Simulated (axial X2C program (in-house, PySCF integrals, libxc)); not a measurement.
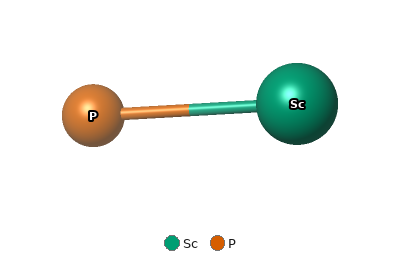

Figure 1. The molecule at the reference distance of 2.260 Å.

**ScP⁺: relativistic diatomic calculation**

- system: ScP⁺, single determinant with Ω = 3/2.
- method: PBE0, two-component X2C with atomic mean-field Coulomb and Gaunt terms, Sc dyall-cv3z, P dyall-v3z (cores contracted) (axial X2C program (in-house, PySCF integrals, libxc))

### Input
```
{"zs": [21, 15], "q": 1, "bas": ["dyall-cv3z", "dyall-v3z"], "levels": ["PBE0", "HF", "BHandHLYP"], "cc": true, "r0": 2.18, "thr": -2.0, "nmax": 90, "npts": 10, "nst": 2, "ntry": 6}
```

The line is the task of a batch: nuclear charges, charge, bases, the levels to run, a first guess of the distance and further settings. This report covers PBE0 with spin-orbit coupling. The log is that of the reference distance 2.26 Å, started from orbitals converged before.

Hardware: 1 thread of AMD EPYC (Zen 3), 24 GiB of memory available, shared host.

The run was one of a batch that the task file lists, launched with:
```bash
python <driver script> task.json out
```

### Output
```
two-component X2C + atomic mean field  PBE0
basis functions 177  fitting functions 978  grid points 5082
iter        total energy     max residual
   1      -1105.620557897     8.42e-05
   2      -1105.620557918     1.73e-05
   3      -1105.620557925     5.66e-05
   4      -1105.620557927     4.71e-05
   5      -1105.620557939     9.53e-06
   6      -1105.620557941     3.89e-06
converged
one-electron -1658.34055381  Coulomb 541.27644098  exact exchange -15.20990359  xc functional -46.89292285  nuclear repulsion 73.75700064  atomic mean-field constant -0.21061931
```

### The points of the curve

```
R (Å)   E (hartree)  dipole (D; origin at the first atom, positive when the second is positive)  highest filled (eV)  lowest empty (eV)
1.966  −1105.586482                                                                       −2.57               −11.27              −9.39
2.057  −1105.606825                                                                       −2.75               −11.30              −9.16
2.124  −1105.615431                                                                       −2.83               −11.19              −9.01
2.192  −1105.619644                                                                       −2.87               −11.03              −8.87
2.260  −1105.620558                                                                       −2.87               −10.90              −8.72
2.339  −1105.619198                                                                       −2.76               −10.86              −8.55
2.418  −1105.616727                                                                       −2.61               −10.88              −8.40
2.520  −1105.612523                                                                       −2.44               −10.93              −8.25
2.644  −1105.606165                                                                       −2.24               −10.93              −8.13
2.825  −1105.595476                                                                       −1.85               −10.78              −8.06
```

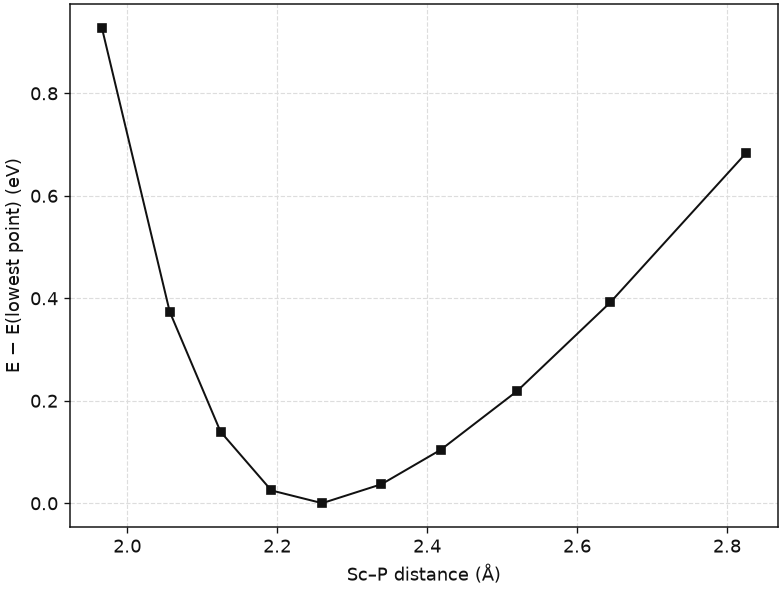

Figure 2. Energy at 10 bond lengths, for one set of occupations held fixed; the line joins the points. The lowest point is at 2.26 Å; the points are too few or too rough near it for spectroscopic constants. The lowest point lies 2.23 eV below Sc⁺ + P.

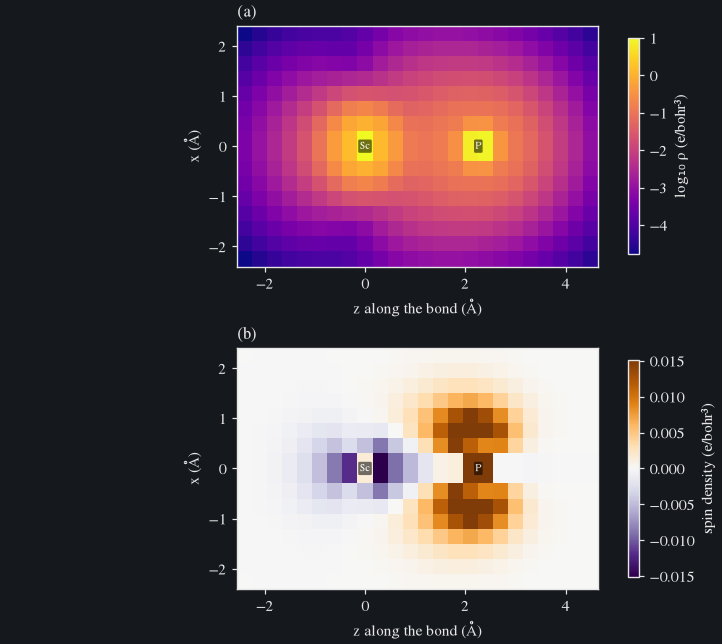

Figure 3. (a) electron density on a logarithmic scale; (b) spin density, in a plane that holds the axis, at 2.26 Å, on points 0.3 Å apart (one half computed, the other mirrored); the structure near the nuclei is finer than these points.

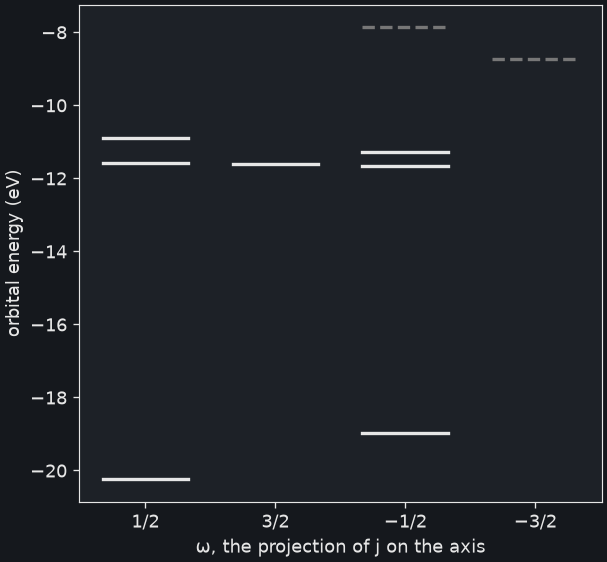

Figure 4. Orbital energies near the frontier at 2.26 Å, filled (solid) and empty (dashed). The highest filled spinor (1/2; 55 % Sc d, 37 % P p) lies at −10.90 eV, the lowest empty one (−3/2; 48 % Sc d, 43 % P p) at −8.72 eV.

### Key numbers

- outcome: converged
- wall time: 14 s
- peak memory: 0.94 GiB

### Notes

Caveats: curve is not smooth near the minimum.
